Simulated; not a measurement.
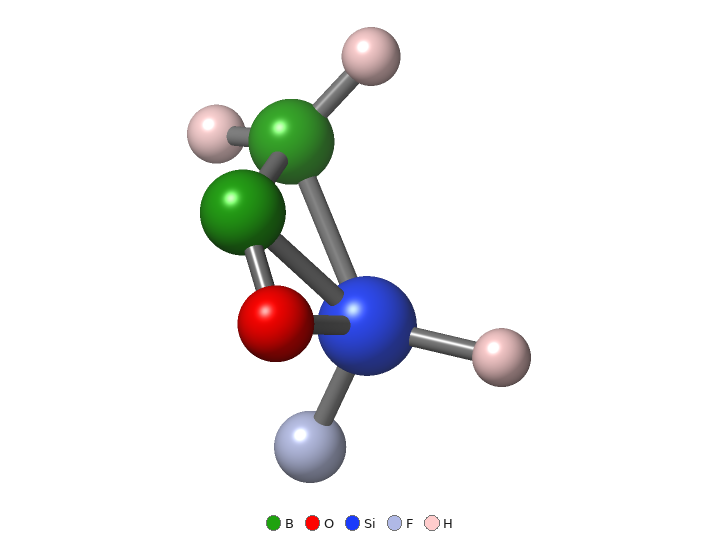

The picture shows the input geometry.

Input:

```yaml
crystal:
  periodic: [false, false, false]
  atoms:
    - {symbol: B, position_ang: [0.859420, 0.454554, 0.719354]}
    - {symbol: B, position_ang: [-0.437365, 1.248055, 0.122219]}
    - {symbol: O, position_ang: [-1.409729, 0.811284, -0.597234]}
    - {symbol: Si, position_ang: [-0.371690, -0.683795, -0.467797]}
    - {symbol: F, position_ang: [0.059560, -1.022755, -1.955403]}
    - {symbol: H, position_ang: [0.773948, 0.174266, 1.884113]}
    - {symbol: H, position_ang: [1.938038, 0.674614, 0.248412]}
    - {symbol: H, position_ang: [-1.320083, -1.713423, -0.009264]}
basis:
  gaussian: {orbitals: "6-31G*"}
hamiltonian: {xc: {name: PBE}, dispersion: d4}
md: {timestep: 0.5 fs, n_steps: 30, ensemble: nvt_langevin, temperature: 1000, initial_velocities: maxwell_boltzmann, friction: 0.01, seed: 545}
```

It was started with:

```sh
dft run in.yaml --threads 2 --pin off --events-out ev --progress --plain --max-ram 4352MiB
```

Result (its end):

```
mean field -14032.80179736 eV, -515.6959542784 hartree, gradient 2.1e-5 eV, S^2 0.000000; 1 other end points of the search recorded, 0 dependent functions left out
the calculation of the forces begins
reference -14032.80183139 eV, -515.6959555289 hartree; 22, 22 occupied and 63, 63 virtual orbitals, 879 factors
md step    30: t =    15.00 fs  T =   537.7 K  F+E_penalty+E_count = -14032.96458980 eV  E_kin = 0.556011 eV  (29 SCF iters, 3 dispersion substeps)
Total energy: -14032.96462383 eV, -515.7019380407 hartree
Atom 0 at     0.860120     0.442963     0.638368 Å, force    -1.243140    -0.767697     1.752495 eV/Å
Atom 1 at    -0.467621     1.351187     0.241506 Å, force    -0.259500    -1.348966    -0.919979 eV/Å
Atom 2 at    -1.402378     0.958404    -0.561435 Å, force    -0.596883     0.084357    -0.147847 eV/Å
Atom 3 at    -0.394881    -0.726701    -0.493344 Å, force     0.856569     1.643408     0.215387 eV/Å
Atom 4 at     0.199585    -1.109347    -1.943712 Å, force    -0.206853     0.051680    -0.431525 eV/Å
Atom 5 at     0.887509     0.073579     1.792271 Å, force     0.118829     0.109682     0.099081 eV/Å
Atom 6 at     1.829592     0.875453     0.215612 Å, force     1.560244     0.277168    -0.853025 eV/Å
Atom 7 at    -1.506865    -1.677014    -0.275512 Å, force    -0.229266    -0.049633     0.285413 eV/Å
Dipole moment:    -0.281948    -0.108643     0.076514 e Å
```

Self-consistency was reached.

Run time: the run behind this (8 atoms in its input) needed 31 s of wall time on 2 threads of AMD EPYC 7B13. The host was shared, and the program was a development build.
